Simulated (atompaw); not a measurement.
Er: pseudopotential generation

Erbium (Er, Z = 68), core [Kr] 4d10 4f11, reference valence 5s2 5p6 5d1 6s1.5 6p0.5, valence charge 11. Computed at this level: PAW (atompaw) potential, PBE, scalar-relativistic, made with atompaw 4.2.0.5.

## Key numbers

- outcome: generated
- cutoffs needed: 21 Ry and 35 Ry (the cutoffs, on a coarse ladder, from which the occupation-weighted sum of valence levels, in a spherical-Bessel basis at the reference potential, stays within 10 and 1 mRy of its value at 400 Ry); ghost states and empty shells don't enter this sum
- ghost test: no ghost state below the valence levels in the s, p, d, f channels (spherical-Bessel basis up to 400 Ry, 20 bohr box)
- lowest eigenvalue of the overlap operator S in a Bessel basis (separate test): 0.38 (s channel)
- overlap eigenvalues printed by atompaw (projector basis): 0.244, 0.476, 3.56, 19.7, 194, 289
- share of each valence orbital outside the PAW sphere: 5s 0 %, 6s 69 %, 5p 1 %, 6p 91 %, 5d 35 %
- range over which the phases arctan(r u′/u) at the test radius agree within 0.05 rad (a looser test near the poles than one of phase shifts): s: up to about 2.1 Ry; p: up to about 0.6 Ry; d: up to about 2.1 Ry
- valence energy, all-electron and PAW: −618.1205 and −618.1205 Ry
- hardware: 1 CPU thread, shared host
- wall time: 87 s

## Remarks

The open f shell is frozen into the core, so the potential fits one valence alone and carries no f magnetism.

## Input file
```
Er 68
GGA-PBE scalarrelativistic loggrid 2001 logderivrange -6 5 276
6 6 5 4 0 0
6 0 1.5
6 1 0.5
5 2 1
4 3 11
0 0 0
c
c
c
c
v
v
c
c
c
v
v
c
c
v
c
2
3.00 1.68 2.45 2.60
n
n
y
0.95
n
custom polynom2 7 10 vanderbiltortho besselshape
bessel
1.75
3.00
1.60
3.00
3.00
3.00
```

The lines that ask for output files, and the closing END, are left off the end of the input.

Command:
```bash
atompaw < Er.input > Er.log
```

## Output
```
 Completed calculations for Er (AE)

 Exchange-correlation type: GGA, Perdew-Burke-Ernzerhof

 Radial integration grid is logarithmic
 r0 =   9.9947729E-05 h =   6.7964456E-03   n =      2001 rmax =   8.0000000E+01

 Scalar relativistic calculation

 AEatom converged in  93 iterations
   nz     =  68.00
   delta  =       5.680902940167E-15

 All Electron Orbital energies:
  n  l      occupancy      energy
  1  0      2.0000000E+00 -4.2176841E+03
  2  0      2.0000000E+00 -7.0903500E+02
  3  0      2.0000000E+00 -1.5937095E+02
  4  0      2.0000000E+00 -3.1924014E+01
  5  0      2.0000000E+00 -4.1699664E+00
  6  0      1.5000000E+00 -3.5507813E-01
  2  1      6.0000000E+00 -6.2711601E+02
  3  1      6.0000000E+00 -1.3445717E+02
  4  1      6.0000000E+00 -2.3722610E+01
  5  1      6.0000000E+00 -2.2395001E+00
  6  1      5.0000000E-01 -1.2181411E-01
  3  2      1.0000000E+01 -1.0329236E+02
  4  2      1.0000000E+01 -1.2739923E+01
  5  2      1.0000000E+00 -1.9376111E-01
  4  3      1.1000000E+01 -7.4904828E-01

 Total energy
   Total                    :   -26172.27065762014900

 ---
 Completed calculations for Er (SC)

 Exchange-correlation type: GGA, Perdew-Burke-Ernzerhof

 Radial integration grid is logarithmic
 r0 =   9.9947729E-05 h =   6.7964456E-03   n =      2001 rmax =   8.0000000E+01

 Scalar relativistic calculation

 SCatom converged in   4 iterations
   nz     =  68.00
   delta  =       7.738112637114E-16

 Valence Electron Orbital energies:
  n  l      occupancy      energy
   5  0      2.0000000E+00 -4.1699664E+00
   6  0      1.5000000E+00 -3.5507813E-01
   5  1      6.0000000E+00 -2.2395001E+00
   6  1      5.0000000E-01 -1.2181411E-01
   5  2      1.0000000E+00 -1.9376111E-01

 Total energy
   Total                    :   -26172.27065759520701
   Valence                  :     -618.12051622998638

 PAW parameters:
       lmax =            2
         rc =    3.0020980371954722
        irc =         1518
   rc_shape =    1.6846999640940961
    rc_vloc =    2.4650379815562169
    rc_core =    2.6027821375425728
   Vloc: truncated form - Vps(r)=A.sin(qr)/r for r<rc
   Projector type: improved polynomial pseudization + Vanderbilt ortho.
   Bessel compensation charge shape zeroed at   1.6847E+00

 Number of basis functions     6
 No.   n  nodes  l      Energy         Cp coeff         Occ
  1    5    4    0   -0.4169966E+01 -0.3367818E+00  0.2000000E+01
  2    6    5    0   -0.3550781E+00  0.4537792E+01  0.1500000E+01
  3    5    3    1   -0.2239500E+01 -0.4520558E+00  0.6000000E+01
  4    6    4    1   -0.1218141E+00  0.1910254E+02  0.5000000E+00
  5    5    2    2   -0.1937611E+00 -0.3352308E+00  0.1000000E+01
  6  999    3    2    0.9500000E+00 -0.3353902E+01  0.0000000E+00

 Eigenvalues of overlap operator (in the basis of projectors):
    1        2.43667207E-01
    2        4.76244651E-01
    3        3.56233182E+00
    4        1.96600383E+01
    5        1.93834245E+02
    6        2.88815457E+02

 Orbital leakage outside PAW augmentation regions
   orb  is_core?  %out_of_sphere
   1 0    T           0.00
   2 0    T          -0.00
   3 0    T          -0.00
   4 0    T           0.00
   5 0    F           0.13
   6 0    F          69.09
   2 1    T           0.00
   3 1    T          -0.00
   4 1    T           0.00
   5 1    F           1.10
   6 1    F          91.29
   3 2    T           0.00
   4 2    T           0.00
   5 2    F          35.01
   4 3    T           0.25

 Summary of PAW energies
   Total valence energy     :   -618.12052210174318
   Smooth energy            :    103.32363115307315
   One center               :   -721.44415325481634
   Smooth kinetic           :     25.35973696113845
   Vloc energy              :     49.10414034228842
   Smooth exch-corr         :    -13.02993943136157
   One-center xc            :   -541.40279402091312
```

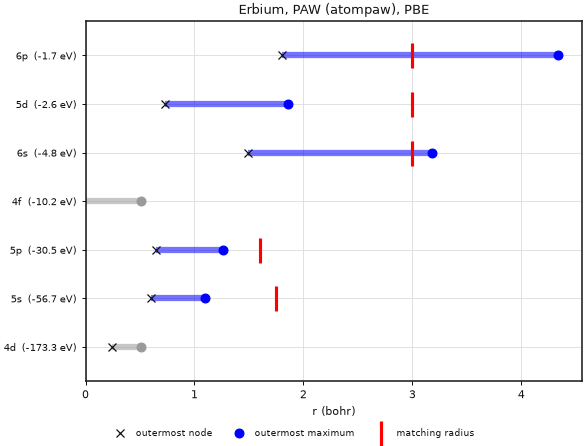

Outer shells of the all-electron reference atom: each bar runs from the outermost node (or the nucleus) to the outermost maximum of u(r); the tick is the radius chosen for the pseudo-wave. Shells without a tick have no pseudo-wave of their own. Levels, nodes and maxima are from ld1.x, scalar-relativistic.

- Radii against the shells: 5s: 1.75 bohr, outside the maximum; 5p: 1.60 bohr, outside the maximum; 6s: 3.00 bohr, between node and maximum; 5d: 3.00 bohr, outside the maximum; 6p: 3.00 bohr, between node and maximum.

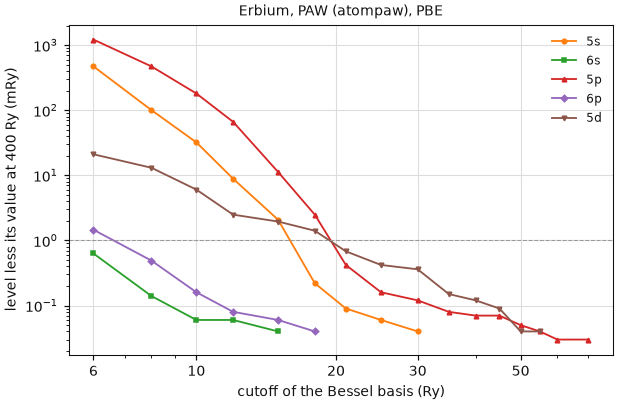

The pseudo-atom Hamiltonian at the reference potential is diagonalised in spherical Bessel functions (20 bohr box) up to the cutoff. Curves: distance of each valence level from its value at 400 Ry.

- Cutoffs for 10 and 1 mRy in the occupation-weighted sum of levels: 21 Ry and 35 Ry, on the ladder of cutoffs that was run.
- Cutoffs from which each level stays within 1 mRy: 5s: 18 Ry; 6s: 6 Ry or less; 5p: 21 Ry; 6p: 8 Ry; 5d: 21 Ry.

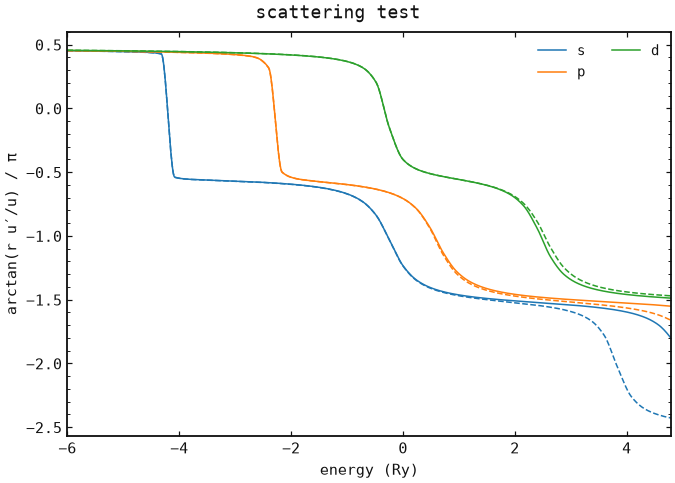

Unwrapped phase arctan(r u′/u) in units of π against energy, all-electron (solid) and pseudo (dashed); the pseudo phase is matched to the all-electron one at the reference energy. Here u = r R(r). A near-vertical step is a level narrower than the spacing of the points behind the curves.

- Ghost states: Going away from the reference energies, the phases part by more than π/2 in: s at about 3.9 Ry (above its reference energy, pseudo phase lower). Such a step is either a state that only one of the two atoms has or an ordinary level shifted in energy. The separate test gives: no ghost state below the valence levels in the s, p, d, f channels.
- Range over which the phases agree within 0.05 rad: s: up to about 2.1 Ry; p: up to about 0.6 Ry; d: up to about 2.1 Ry.
- First channel to depart above its reference energy: the p channel: its phase error passes 0.05 rad 0.8 Ry above its reference energy, against 2.3 Ry for d.

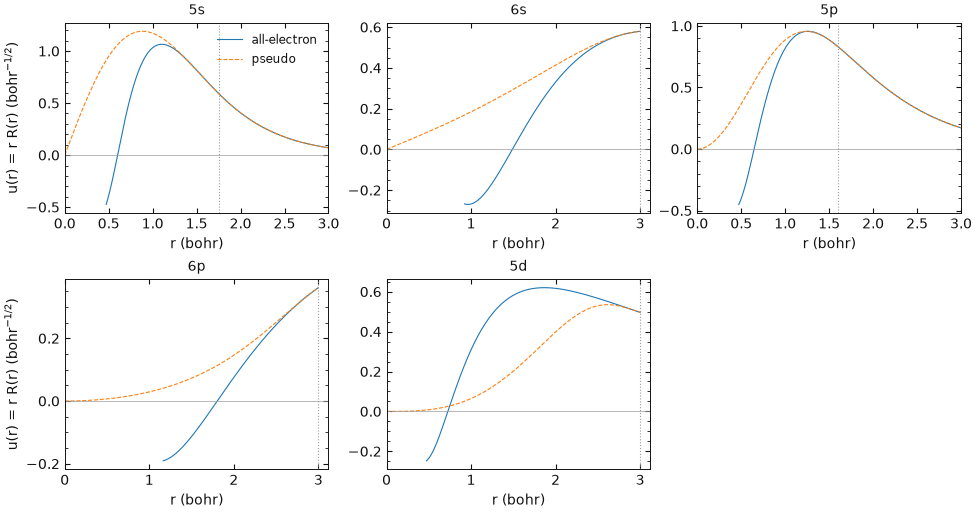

Pseudo-waves (dashed) against the all-electron radial functions (solid). Dotted lines mark the matching radii. The innermost oscillations of some all-electron curves aren't drawn. Pseudo-waves: 5s has no node; 6s has no node; 5p has no node; 6p has no node; 5d has no node. 6s and 6p have no node although a lower shell of the same l is in the valence; a PAW or ultrasoft set allows that, since orthogonality runs through the overlap operator.
